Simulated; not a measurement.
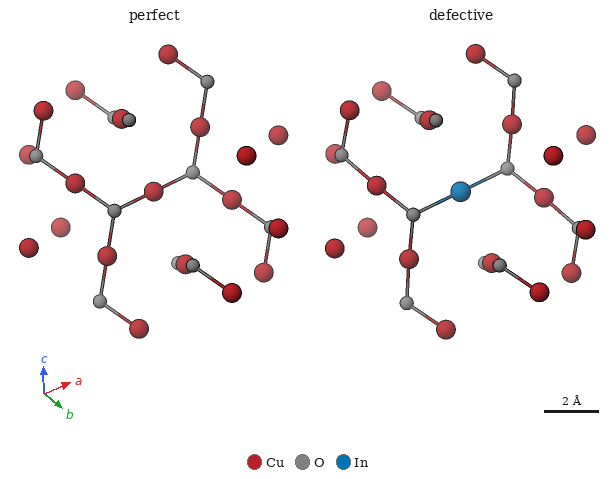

Left: perfect Cu2O. Right: the same region with one point defect, after relaxing the atoms in a supercell of 48 sites. Style: ball-and-stick. Shown: the atoms within 5.4 Å of one point, in a slice 4.2 Å thick across the line of sight, from a free direction.

These are results of DFT, PBEsol, PAW, plane waves, not measurements. (plane-wave cutoff 420 eV; k-point mesh 1 × 1 × 1; mesh shifted by (0.25, 0.25, 0.25); collinear spin) Fermi-Dirac smearing of 0.01 eV. A uniform background neutralises the charged cell. The axes drawn are those of the host's conventional cell.

What kind of defect was made?

Answer. A copper atom is replaced by indium.

The charge state of the cell is +1.

What does the relaxation do around it?

Answer. In the host the Cu atom has 2 O at 1.83 Å; the In atom ends with 2 O at 2.20 Å. Of the host's atoms, an oxygen atom moves furthest from its site, by 0.37 Å. The cell's net moment is 1.00 μB.

Limits of the set-up: the periodic images lie only 8.4 Å apart, so the values are limited by the cell's size; the cell is charged, on a uniform background, and energies carry no finite-size correction.

Cost: the PBEsol relaxation behind this (48 atoms in its input) took 6.4 s (wall time) on one NVIDIA GB200 GPU, with 8 threads of Arm Neoverse V2. The command was `dft run in.yaml --threads 8 --pin off --max-ram 118750MiB --runs-dir r --events-out ev --progress --plain --backend cuda --devices 0, --max-vram 170GiB`. The machine was shared, so the time is rough. The program was a development build.
